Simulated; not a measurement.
# CoCl: one candidate structure

Where does CoCl go from the start given, CuAu (L1_0) type (P4/mmm, No. 123)?

Computed with an electronic-structure code (DFT r2SCAN, scalar-relativistic, plane waves, PAW, unless a step's input says otherwise).

### 1 The starting structure

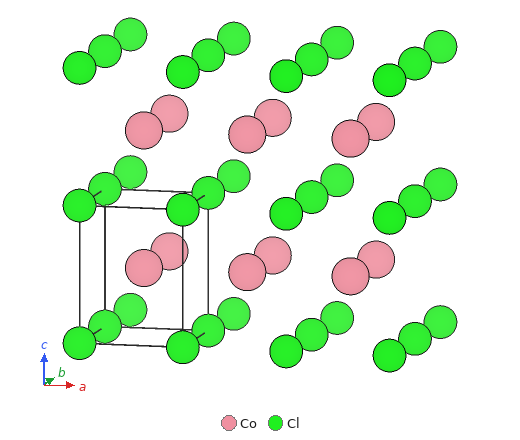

Start, viewed slightly off an axis; cobalt pink, chlorine green. 3×2×2 cells are drawn. Atoms on the faces are drawn again on the opposite ones.

As a file:

```cif
data_structure
_symmetry_space_group_name_H-M 'P4/mmm'
_symmetry_Int_Tables_number 123
_cell_length_a 3.0613
_cell_length_b 3.0613
_cell_length_c 4.0125
_cell_angle_alpha 90.000
_cell_angle_beta 90.000
_cell_angle_gamma 90.000
_cell_volume 37.60
loop_
_atom_site_label
_atom_site_type_symbol
_atom_site_symmetry_multiplicity
_atom_site_Wyckoff_symbol
_atom_site_fract_x
_atom_site_fract_y
_atom_site_fract_z
_atom_site_occupancy
Co1 Co 1 d 0.50000 0.50000 0.50000 1
Cl1 Cl 1 a 0.00000 0.00000 0.00000 1
```

### 2 A first look at the start

Contents of input.yaml:

```yaml
crystal:
  lattice:
    - [3.0613011386, 0.0, 0.0]
    - [0.0, 3.0613011386, 0.0]
    - [0.0, 0.0, 4.0124911352]
  atoms:
    - { symbol: Co, position: [0.5, 0.5, 0.5], spin: 3.0 }
    - { symbol: Cl, position: [0.0, 0.0, 0.0] }
basis:
  ecutwfc: 500
kpoints:
  mp_grid: { grid: [6, 6, 4] }
hamiltonian:
  xc: r2scan
scf:
  occupations: { method: gaussian, width: 0.1 }
  lower_state_search: "off"
output:
  forces: true
  stress: true
  eigenvalues: true
  populations: true
magnetization:
  spin_polarized: true
```

Run with:

```
dft run input.yaml --threads 1 --pin off --max-ram 2560MiB --backend cpu --events-out ev --progress --plain --runs-dir out
```

Output, shortened:

```text
Warning: RAYON_NUM_THREADS=1 ignored (pool sized by the plan → 1); use --threads N
[...]
Pseudopotentials: kind: paw
Pseudopotential: Co, paw, valence charge 17, recommended cutoff 500 eV (meta_gga), Co.paw
Pseudopotential: Cl, paw, valence charge 7, recommended cutoff 500 eV (meta_gga), Cl.paw
Functional definition: r2SCAN
[...]
Crystal: 2 atoms, lattice volume = 37.603 Å³
Basis set: ecut = 500 eV, 959 PW (Γ), exchange–correlation on 96×96×120 points (64 copies of the dense FFT grid, shifted against one another)
Bands: 18, of which v1, the nominal top of the filled ones, is band 12 counted from 1 (11 counted from 0)
Symmetry: 16 space group operations
Space group: P4/mmm (ITA 123), of the structure as read, at distance tolerance 3.4e-5 Å
Magnetic group: BNS 123.339 (UNI 999), of the structure as read, at distance tolerance 3.4e-5 Å
k-points: 30 of 144
[...]
Starting moments: Σ|m| = 3 μB on 1 of 2 sites
[...]
SCF iter   1: F=-6130.561687 eV  HF=-6223.263510 eV  |F-HF|=9.27e1  |Δ(HF+E_count)|=         —  Δρ=4.62e-1 (↑9.20e-2 ↓4.62e-1)  dr2=1.04e2  dr2_τ=4.28e-1  dr2_m=1.42e1  M=0.209 μB ∫|m|=0.342 μB  β_m=0.30  ethr=3.10e-3  ⟨swp⟩=5.2  Hψ=5216  notcnv=0
[...]
spin-set hold released at iteration 3 (the charge has settled, or the pull on large starting moments outlasts its swing): the magnetisation degrees of freedom join the quasi-Newton model from the next iteration; the mixer history was flushed
[...]
this state was not tested for a lower state beside it, because the mixer in use, unlike msr1, does not test its closes by its own steps (another_mixer; see scf.mixing.algorithm and scf.lower_state_search)
SCF converged after 18 iterations
Magnetization: 2.1187 μB (13.0593 up, 10.9407 down)
Absolute magnetization: 2.2589 μB (∫|ρ↑−ρ↓|, with the PAW one-centre terms)
Spin contamination: 0.0372 ħ² per cell (⟨S²⟩ above its minimum at these occupations)
Per-site moments (μB) at R_I (Å): [(2.105454634893081, 1.2174554104535895), (0.0451216002494726, 1.2174554104535895)]
Free energy (F): -6214.107243 eV
[...]
E sigma→0 (E₀):  -6214.105660 eV
Entropy (-TS):   -0.003165 eV (-1.583 meV/atom)
Fermi energy:    8.931550 eV
[...]
--- Forces (eV/Å), atoms counted from 1 ---
  atom   1  Co    -0.00000000    -0.00000000     0.00000000
  atom   2  Cl    -0.00000000     0.00000000     0.00000000
[...]
--- Stress (GPa, compression-positive) ---
       -1.730948       0.000000       0.000000
        0.000000      -1.730948       0.000000
        0.000000       0.000000     -15.885499
  P = ⅓ Tr σ = -6.4491 GPa (-64.491 kbar)
--- Band table (eV; the first three rows and the last of 60) ---
  k-point 0 ↑: bands = ["-91.2967", "-54.0646", "-52.7386", "-52.7386", "-8.9978", "3.3905", "5.2291", "5.2291", "5.3361", "5.7757", "5.9989", "5.9989", "7.0327", "7.2483", "15.8727", "16.9794", "18.3211", "22.0208"]
[...]
--- Löwdin populations: 2 sites ---
  site symbol       q [e]    m [muB]
     0     Co     16.3174     2.0980
     1     Cl      7.5353     0.0581
  spilling = 0.006138 (of n_electrons = 24.000000)
```

Wall time 16 s (1 thread of Arm Neoverse V1, shared host); peak memory 0.39 GiB.

By site:

```csv
atom,moment in the atom's sphere (μB),Löwdin electrons
Co1,2.11,16.32
Cl2,0.05,7.54
```

Read-out: pressure -6.4 GPa, largest force 0.00 eV/Å, gap on this mesh none (metal). Stress or forces are large, so a loose relaxation on a coarse mesh comes first.

### 3 Rough relaxation on the coarse mesh

input.yaml, as its differences from that of step 2:

```diff
@@ -6,3 +6,3 @@
   atoms:
-    - { symbol: Co, position: [0.5, 0.5, 0.5], spin: 3.0 }
+    - { symbol: Co, position: [0.5, 0.5, 0.5], spin: 2.32 }
     - { symbol: Cl, position: [0.0, 0.0, 0.0] }
@@ -24 +24,6 @@
   spin_polarized: true
+relax:
+  adjacent_minimum: "off"
+  f_tol: 0.04
+  max_steps: 70
+  cell: { stress_tol: 0.4 }
```

Run with:

```
dft run input.yaml --threads 1 --pin off --max-ram 2560MiB --backend cpu --events-out ev --progress --plain --runs-dir out
```

Output:

```text
Warning: RAYON_NUM_THREADS=1 ignored (pool sized by the plan → 1); use --threads N
Engine: dft, aarch64-unknown-linux-gnu
[... 4 set-up lines as earlier in the session ...]
  parameter k0 = 0.174
  parameter k1 = 0.065
  parameter a1 = 4.9479
  exchange = r2scan_x(k0 = k0, k1 = k1, a1 = a1)
  correlation = r2scan_c
Crystal: 2 atoms, lattice volume = 37.603 Å³
Basis set: ecut = 500 eV, 959 PW (Γ), exchange–correlation on 96×96×120 points (64 copies of the dense FFT grid, shifted against one another)
Bands: 18, of which v1, the nominal top of the filled ones, is band 12 counted from 1 (11 counted from 0)
[... 2 set-up lines as earlier in the session ...]
Magnetic group: BNS 123.339 (UNI 999), of the structure as read, at distance tolerance 3.4e-5 Å
k-points: 30 of 144
Non-local potential: Co, projectors of the file, l = 0: 3, l = 1: 2, l = 2: 3, l = 3: 1
Non-local potential: Cl, projectors of the file, l = 0: 2, l = 1: 2, l = 2: 2
PAW form: soft (Blöchl's): semilocal exchange-correlation on the pseudo side does not see the compensation charge
PAW frozen core: Co, regenerated for the run's functional (the file was generated under x = pbe(κ = 0.804, μ = 0.2195149727645171), c = pbe(β = 0.06672455060314922))
PAW frozen core: Cl, regenerated for the run's functional (the file was generated under x = pbe(κ = 0.804, μ = 0.2195149727645171), c = pbe(β = 0.06672455060314922))
PAW one-centre angular grid: Co, 590 points (default); XC on 160 Gauss nodes
PAW one-centre angular grid: Cl, 302 points (default); XC on 160 Gauss nodes
Initial density: superposition of atomic densities (chi_scale 0.1, normalization cell, long waves kept (reshape's long-wave potential 0.02 eV rms))
Starting moments: Σ|m| = 2.32 μB on 1 of 2 sites
Initial wavefunctions: pseudopotential atomic-orbital guess
Functional: x = r2scan, c = r2scan; τ floored in thin density (d = 2e-4 eV/Å³)
SCF iter   1: F=-6128.957925 eV  HF=-6224.401811 eV  |F-HF|=9.54e1  |Δ(HF+E_count)|=         —  Δρ=4.20e-1 (↑1.25e-1 ↓4.20e-1)  dr2=1.06e2  dr2_τ=3.70e-1  dr2_m=8.56e0  M=0.154 μB ∫|m|=0.247 μB  β_m=0.30  ethr=3.10e-3  ⟨swp⟩=5.2  Hψ=5214  notcnv=0
preconditioner: auto → none  [metal: Δε(μ)=0.051 eV  Ē_g=12.543 eV  σ=0.100 eV  W_gap=0.27  n_scr=6 (ndim 8)  ℏωp=24.2 eV  f_vac=0.000  D(μ)=1.40/eV (n_scr^D=14)  sad-step TF]
SCF iter   2: F=-6208.455056 eV  HF=-6214.531292 eV  |F-HF|=6.08e0  |Δ(HF+E_count)|=    9.87e0  Δρ=1.15e-1 (↑7.85e-2 ↓1.15e-1)  dr2=5.35e0  dr2_τ=2.49e-1  dr2_m=1.94e-1  M=2.423 μB ∫|m|=2.537 μB  β_m=0.30  ethr=3.10e-3  ⟨swp⟩=3.6  Hψ=3368  notcnv=0  defer=84  κ⁻¹=1.0e0(r=1)
SCF iter   3: F=-6213.442712 eV  HF=-6213.450336 eV  |F-HF|=7.62e-3  |Δ(HF+E_count)|=    1.08e0  Δρ=2.92e-2 (↑2.59e-2 ↓2.92e-2)  dr2=2.75e-1  dr2_τ=1.15e-1  dr2_m=4.43e-2  M=2.109 μB ∫|m|=2.258 μB  β_m=1.20  ethr=3.10e-3  ⟨swp⟩=2.9  Hψ=2948  notcnv=0  defer=46
Mixer restart at iter 3: flushing history
spin-set hold released at iteration 3 (the charge has settled, or the pull on large starting moments outlasts its swing): the magnetisation degrees of freedom join the quasi-Newton model from the next iteration; the mixer history was flushed
SCF iter   4: F=-6213.797524 eV  HF=-6213.586248 eV  |F-HF|=2.11e-1  |Δ(HF+E_count)|=   1.36e-1  Δρ=2.87e-2 (↑1.44e-2 ↓2.87e-2)  dr2=1.89e-1  dr2_τ=6.99e-3  dr2_m=3.33e-2  M=2.070 μB ∫|m|=2.284 μB  β_m=1.20  ethr=1.15e-3  ⟨swp⟩=2.1  Hψ=2835  notcnv=0  defer=54  κ⁻¹=1.0e0(r=1)
SCF iter   5: F=-6213.964102 eV  HF=-6213.706629 eV  |F-HF|=2.57e-1  |Δ(HF+E_count)|=   1.20e-1  Δρ=2.77e-2 (↑1.58e-2 ↓2.77e-2)  dr2=1.45e-1  dr2_τ=3.85e-3  dr2_m=1.73e-2  M=2.103 μB ∫|m|=2.313 μB  β_m=1.20  ethr=7.89e-4  ⟨swp⟩=2.5  Hψ=2026  notcnv=0  defer=54  κ⁻¹=2.6e-1(r=2)
SCF iter   6: F=-6214.043442 eV  HF=-6213.829222 eV  |F-HF|=2.14e-1  |Δ(HF+E_count)|=   1.23e-1  Δρ=1.99e-2 (↑1.56e-2 ↓1.99e-2)  dr2=9.38e-2  dr2_τ=3.01e-3  dr2_m=3.47e-3  M=2.103 μB ∫|m|=2.298 μB  β_m=1.20  ethr=6.03e-4  ⟨swp⟩=2.9  Hψ=2521  notcnv=0  defer=63  κ⁻¹=6.1e-2(r=3)
SCF iter   7: F=-6214.093906 eV  HF=-6214.027011 eV  |F-HF|=6.69e-2  |Δ(HF+E_count)|=   1.98e-1  Δρ=8.60e-3 (↑8.60e-3 ↓8.07e-3)  dr2=2.24e-2  dr2_τ=7.80e-4  dr2_m=2.95e-3  M=2.114 μB ∫|m|=2.276 μB  β_m=1.20  ethr=3.91e-4  ⟨swp⟩=2.5  Hψ=2226  notcnv=0  defer=63  κ⁻¹=3.6e-2(r=4)
SCF iter   8: F=-6214.101759 eV  HF=-6214.079808 eV  |F-HF|=2.20e-2  |Δ(HF+E_count)|=   5.28e-2  Δρ=6.07e-3 (↑3.52e-3 ↓6.07e-3)  dr2=7.20e-3  dr2_τ=1.35e-4  dr2_m=1.43e-3  M=2.111 μB ∫|m|=2.268 μB  β_m=1.20  ethr=9.31e-5  ⟨swp⟩=2.1  Hψ=2293  notcnv=0  defer=67  κ⁻¹=2.2e-2(r=5)
SCF iter   9: F=-6214.105702 eV  HF=-6214.099977 eV  |F-HF|=5.73e-3  |Δ(HF+E_count)|=   2.02e-2  Δρ=2.90e-3 (↑2.00e-3 ↓2.90e-3)  dr2=2.89e-3  dr2_τ=3.18e-5  dr2_m=1.14e-4  M=2.114 μB ∫|m|=2.262 μB  β_m=1.20  ethr=3.00e-5  ⟨swp⟩=2.0  Hψ=1854  notcnv=0  defer=67  κ⁻¹=8.7e-4(r=6)
SCF iter  10: F=-6214.107061 eV  HF=-6214.106159 eV  |F-HF|=9.02e-4  |Δ(HF+E_count)|=   6.18e-3  Δρ=1.04e-3 (↑8.32e-4 ↓1.04e-3)  dr2=3.00e-4  dr2_τ=6.78e-6  dr2_m=5.00e-5  M=2.116 μB ∫|m|=2.261 μB  β_m=1.20  ethr=1.21e-5  ⟨swp⟩=2.2  Hψ=1662  notcnv=0  defer=67  κ⁻¹=3.0e-4(r=7)
SCF iter  11: F=-6214.107227 eV  HF=-6214.107136 eV  |F-HF|=9.16e-5  |Δ(HF+E_count)|=   9.76e-4  Δρ=2.97e-4 (↑2.64e-4 ↓2.97e-4)  dr2=2.81e-5  dr2_τ=9.18e-7  dr2_m=7.37e-6  M=2.118 μB ∫|m|=2.260 μB  β_m=1.20  ethr=1.25e-6  ⟨swp⟩=2.0  Hψ=2058  notcnv=0  defer=68  κ⁻¹=9.0e-5(r=8)
SCF iter  12: F=-6214.107233 eV  HF=-6214.107202 eV  |F-HF|=3.08e-5  |Δ(HF+E_count)|=   6.64e-5  Δρ=1.52e-4 (↑6.84e-5 ↓1.52e-4)  dr2=3.22e-6  dr2_τ=8.98e-8  dr2_m=1.14e-6  M=2.117 μB ∫|m|=2.260 μB  β_m=1.20  ethr=1.17e-7  ⟨swp⟩=2.0  Hψ=1755  notcnv=0  defer=68  κ⁻¹=5.0e-5(r=8)
SCF iter  13: F=-6214.107239 eV  HF=-6214.107228 eV  |F-HF|=1.09e-5  |Δ(HF+E_count)|=   2.63e-5  Δρ=7.69e-5 (↑4.07e-5 ↓7.69e-5)  dr2=9.07e-7  dr2_τ=3.65e-8  dr2_m=2.85e-7  M=2.118 μB ∫|m|=2.260 μB  β_m=1.20  ethr=1.34e-8  ⟨swp⟩=2.3  Hψ=1501  notcnv=0  defer=68  κ⁻¹=4.5e-6(r=8)
SCF iter  14: F=-6214.107242 eV  HF=-6214.107241 eV  |F-HF|=1.75e-6  |Δ(HF+E_count)|=   1.25e-5  Δρ=3.42e-5 (↑2.75e-5 ↓3.42e-5)  dr2=1.68e-7  dr2_τ=1.28e-8  dr2_m=2.16e-7  M=2.119 μB ∫|m|=2.260 μB  β_m=1.20  ethr=3.78e-9  ⟨swp⟩=2.0  Hψ=1741  notcnv=0  defer=68  κ⁻¹=2.3e-6(r=8)
SCF iter  15: F=-6214.107243 eV  HF=-6214.107242 eV  |F-HF|=5.69e-7  |Δ(HF+E_count)|=   1.52e-6  Δρ=1.42e-5 (↑1.01e-5 ↓1.42e-5)  dr2=4.35e-8  dr2_τ=1.84e-9  dr2_m=7.73e-9  M=2.119 μB ∫|m|=2.261 μB  β_m=1.20  ethr=4.17e-10  ⟨swp⟩=9.0  Hψ=5682  notcnv=0  κ⁻¹=1.7e-6(r=8)
SCF iter  16: F=-6214.107243 eV  HF=-6214.107243 eV  |F-HF|=2.70e-7  |Δ(HF+E_count)|=   4.34e-7  Δρ=7.86e-6 (↑7.43e-6 ↓7.86e-6)  dr2=1.44e-8  dr2_τ=8.93e-10  dr2_m=5.61e-9  M=2.119 μB ∫|m|=2.261 μB  β_m=1.20  ethr=1.81e-10  ⟨swp⟩=4.0  Hψ=3129  notcnv=0  κ⁻¹=1.3e-6(r=8)
SCF iter  17: F=-6214.107243 eV  HF=-6214.107243 eV  |F-HF|=4.25e-8  |Δ(HF+E_count)|=   3.10e-7  Δρ=3.20e-6 (↑3.20e-6 ↓1.82e-6)  dr2=1.76e-9  dr2_τ=1.43e-10  dr2_m=1.08e-9  M=2.119 μB ∫|m|=2.261 μB  ethr=5.98e-11  ⟨swp⟩=4.9  Hψ=3984  notcnv=0
SCF 1 converged in 17 iterations: F = -6214.107243 eV  dr2 = 1.76e-9
relax step   1: F+E_penalty+E_count = -6214.10724296 eV  Δ(F+E_penalty+E_count) = +0.000e0 eV  max|allowed force component| = 9.466e-29 eV/Å  Δτ_max = 0.0000 Å  P = -6.449 GPa  Ω = 37.603 Å³  (17 SCF iters, dr2 threshold 1.00e-7 eV, accepted)
[... 17 lines left out ...]
relax step   2: F+E_penalty+E_count = -6214.27782257 eV  Δ(F+E_penalty+E_count) = -1.706e-1 eV  max|allowed force component| = 3.165e-29 eV/Å  Δτ_max = 0.0000 Å  P = -5.357 GPa  Ω = 35.651 Å³  energy of the carried Pulay correction = +1.504e-3 eV  (9 SCF iters, dr2 threshold 2.00e-7 eV, accepted)
[... 14 lines left out ...]
relax step   3: F+E_penalty+E_count = -6214.40937976 eV  Δ(F+E_penalty+E_count) = -1.316e-1 eV  max|allowed force component| = 2.564e-28 eV/Å  Δτ_max = 0.0000 Å  P = -3.443 GPa  Ω = 33.566 Å³  energy of the carried Pulay correction = +3.171e-3 eV  (9 SCF iters, dr2 threshold 2.00e-7 eV, accepted)
[... 16 lines left out ...]
relax step   4: F+E_penalty+E_count = -6214.46945611 eV  Δ(F+E_penalty+E_count) = -6.008e-2 eV  max|allowed force component| = 2.564e-29 eV/Å  Δτ_max = 0.0000 Å  P = -3.846 GPa  Ω = 33.488 Å³  energy of the carried Pulay correction = +3.437e-3 eV  (11 SCF iters, dr2 threshold 2.00e-7 eV, accepted)
[... 16 lines left out ...]
relax step   5: F+E_penalty+E_count = -6214.49749028 eV  Δ(F+E_penalty+E_count) = -2.803e-2 eV  max|allowed force component| = 1.258e-28 eV/Å  Δτ_max = 0.0000 Å  P = +2.070 GPa  Ω = 29.956 Å³  energy of the carried Pulay correction = +6.326e-3 eV  (11 SCF iters, dr2 threshold 2.00e-7 eV, accepted)
[... 13 lines left out ...]
relax step   6: F+E_penalty+E_count = -6214.50365066 eV  Δ(F+E_penalty+E_count) = -6.160e-3 eV  max|allowed force component| = 6.409e-30 eV/Å  Δτ_max = 0.0000 Å  P = -0.197 GPa  Ω = 31.054 Å³  energy of the carried Pulay correction = +5.386e-3 eV  (8 SCF iters, dr2 threshold 2.00e-7 eV, accepted)
[... 13 lines left out ...]
relax step   7: F+E_penalty+E_count = -6214.50094804 eV  Δ(F+E_penalty+E_count) = +2.703e-3 eV  max|allowed force component| = 1.844e-29 eV/Å  Δτ_max = 0.0000 Å  P = -0.261 GPa  Ω = 31.054 Å³  stress off target by 3.05e-1 GPa  SCF on the basis re-selected at this cell (its energy is not comparable with the rows above)  (8 SCF iters)
basis re-selected at this cell: Δ(F+E_penalty+E_count) = +2.703e-3 eV, ΔP = -0.065 GPa vs the last step (what re-selecting the basis moved, of the pressure what is left beyond the Pulay correction that the steps carried, after the strain that the cell walked since its last selection, with what the two solves' SCF thresholds leave and, on support functions, any second-order correction that the steps lacked; it is no measure of the basis error at this ecutwfc). The dense FFT grid was sized anew with the basis: this SCF ran on 24×24×25 points, the steps before it on 24×24×30, so part of this shift can come from that change (see relax.cell in the input reference). This SCF's stress stands 3.05e-1 GPa from its target on what of the cell is left free (relax.cell.stress_tol is 4.00e-1 GPa) and its largest allowed force component is 1.84e-29 eV/Å (relax.f_tol is 4.00e-2 eV/Å): within both
SCF converged after 8 iterations
Stability not checked: this state was not tested for a lower state beside it, because the mixer in use, unlike msr1, does not test its closes by its own steps (another_mixer; see scf.mixing.algorithm and scf.lower_state_search)
Magnetization: 2.0292 μB (13.0146 up, 10.9854 down)
Absolute magnetization: 2.1660 μB (∫|ρ↑−ρ↓|, with the PAW one-centre terms)
Spin contamination: 0.0321 ħ² per cell (⟨S²⟩ above its minimum at these occupations)
Per-site moments (μB) at R_I (Å): [(1.9917098113493303, 1.1241606494947014), (0.06994106252168078, 1.1241606494947014)]
Free energy (F): -6214.500948 eV
Harris-Foulkes:  -6214.500948 eV  (|F-HF|=1.02e-10)
Internal energy: -6214.498079 eV  (E = F + TS)
E sigma→0 (E₀):  -6214.499513 eV
Entropy (-TS):   -0.002870 eV (-1.435 meV/atom)
Fermi energy:    12.346134 eV
--- Per-component energies (eV) ---
  E_band       = -361.597291
  E_kinetic    = 608.894094
  E_local      = -3857.032518  (includes V_loc(G=0)·N_el)
  E_nonlocal   = 507.483206
  E_hartree    = 1619.496801
  E_xc         = -256.851568
  E_vxc        = -356.608043  (∫ρ·V_xc dr)
  E_paw        = -2203.426137  (= ΣΔE_a)
  E_vpaw       = -524.023133  (= ΣTr[D̂ρ^β])
  E_aug_tail   = 0.000067  (compensation charges beyond the density's cutoff)
  E_vtau       = 20.695496  (kinetic-family band-sum trace: ∫τ·v_τ [+ j·A + Jᵃ·Aᵃ] dr)
  E_ewald      = -2632.630410
  E_core_change = -0.431613  (= ΣΔE_core)
  E_smearing   = -0.002870  (= −TS)
  E_closure    = 0.000000  (closes the sum)
  Σ components = -6214.500948   (vs F -6214.500948, Δ=0.00e0)
--- Forces (eV/Å), atoms counted from 1 ---
  atom   1  Co     0.00000000     0.00000000     0.00000000
  atom   2  Cl     0.00000000     0.00000000     0.00000000
  max |Σ_I F_I| component: 3.89e-29 eV/Å
--- Stress (GPa, compression-positive) ---
       -0.239299       0.000000       0.000000
        0.000000      -0.239299       0.000000
        0.000000       0.000000      -0.305175
  P = ⅓ Tr σ = -0.2613 GPa (-2.613 kbar)
--- Band table (eV; the first three rows and the last of 60) ---
  k-point 0 ↑: bands = ["-87.9603", "-50.7399", "-49.4186", "-49.4186", "-7.3690", "6.6807", "7.5838", "7.5838", "8.4869", "8.4952", "8.4952", "8.8198", "10.1514", "11.2578", "18.5288", "18.9408", "24.5526", "26.1115"]
  k-point 1 ↑: bands = ["-87.9602", "-50.7427", "-49.4184", "-49.4184", "-7.0711", "4.3119", "7.0949", "7.0949", "8.9307", "9.1757", "9.2575", "9.2575", "10.1767", "13.3697", "18.6892", "18.9623", "22.1520", "22.1520"]
  k-point 2 ↑: bands = ["-87.9600", "-50.7454", "-49.4182", "-49.4182", "-6.7304", "2.7993", "6.8203", "6.8203", "9.0458", "9.6560", "9.8502", "9.8502", "10.2020", "15.5531", "16.8086", "18.9878", "20.4658", "20.4658"]
  k-point 29 ↓: bands = ["-84.7156", "-46.8458", "-46.6824", "-46.6824", "-5.0552", "4.6578", "4.6578", "4.9740", "10.7343", "12.4994", "12.5778", "13.7287", "13.7287", "13.9854", "13.9854", "14.0079", "18.7610", "29.1048"]
--- Relaxed structure (6 steps of the walk, 6 accepted, 1 SCFs on fresh bases) ---
  F+E_penalty+E_count = -6214.50094804 eV   max|allowed force component| = 1.844e-29 eV/Å   (the final SCF, on the basis selected at the relaxed cell)
  cell:  # Å, volume = 31.0541 Å³
    - [3.0691935882759136, -7.919242739597516e-34, 0.0]
    - [-7.919242739597516e-34, 3.0691935882759136, 0.0]
    - [0.0, 0.0, 3.2966329358777497]
  atoms:
    - { symbol: Co, position: [0.5, 0.5, 0.49999999999999994] }
    - { symbol: Cl, position: [-6.045463096064356e-35, 7.98689230171104e-36, 0.0] }
--- Löwdin populations: 2 sites ---
  site symbol       q [e]    m [muB]
     0     Co     16.3462     1.9803
     1     Cl      7.4710     0.0951
  spilling = 0.007620 (of n_electrons = 24.000000)
```

It took 69 s on 1 thread of Arm Neoverse V1, shared host; peak memory 0.41 GiB.

The steps of the relaxation:

| step | energy from step 1 (eV/cell) | largest force component (eV/Å) | pressure (GPa) | volume (Å³) |
| --- | --- | --- | --- | --- |
| 1 | 0.0000 | 0.0000 | -6.45 | 37.60 |
| 2 | -0.1706 | 0.0000 | -5.36 | 35.65 |
| 3 | -0.3021 | 0.0000 | -3.44 | 33.57 |
| 4 | -0.3622 | 0.0000 | -3.85 | 33.49 |
| 5 | -0.3902 | 0.0000 | 2.07 | 29.96 |
| 6 | -0.3964 | 0.0000 | -0.20 | 31.05 |
| 7 | -0.3937 | 0.0000 | -0.26 | 31.05 |

Step 1 is the start. Step 7 repeats the geometry before it on a plane-wave basis chosen anew for that cell, so its energy need not be comparable with the rows above.

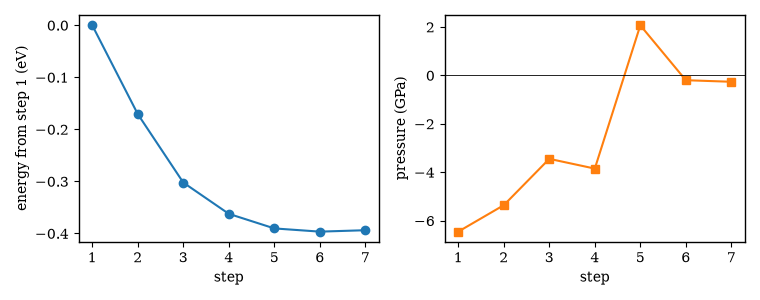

Energy and pressure along the relaxation.

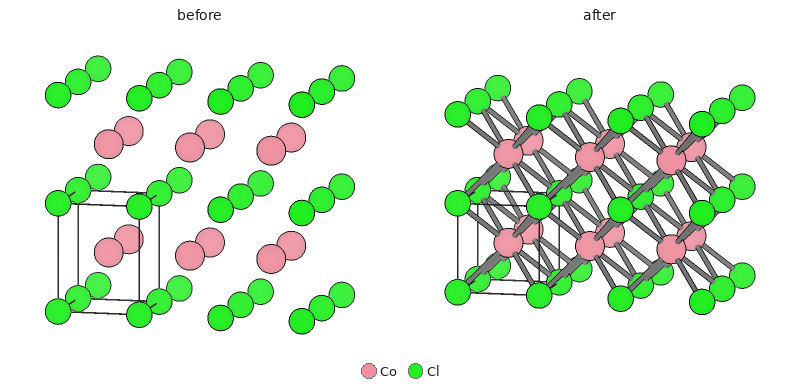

The structure before (left) and after (right) the relaxation, drawn at the same scale.

|  | before | after | change |
| --- | --- | --- | --- |
| a (Å) | 3.061 | 3.069 | +0.3 % |
| b (Å) | 3.061 | 3.069 | +0.3 % |
| c (Å) | 4.012 | 3.297 | -17.8 % |
| volume (Å³/atom) | 18.80 | 15.53 | -17.4 % |
| shortest distance (Å) | 2.951 | 2.725 | -7.7 % |
| space group (0.01 Å) | P4/mmm | P4/mmm | same |

The run keeps the 16 symmetry operations of the start, so it could not have lowered the symmetry.

By site:

```csv
atom,moment in the atom's sphere (μB),Löwdin electrons
Co1,1.99,16.35
Cl2,0.07,7.47
```

The Löwdin counts miss 0.18 of the 24 electrons, which the atomic orbitals do not span, so they are no charges.

(Continued in part 2 of 2.)
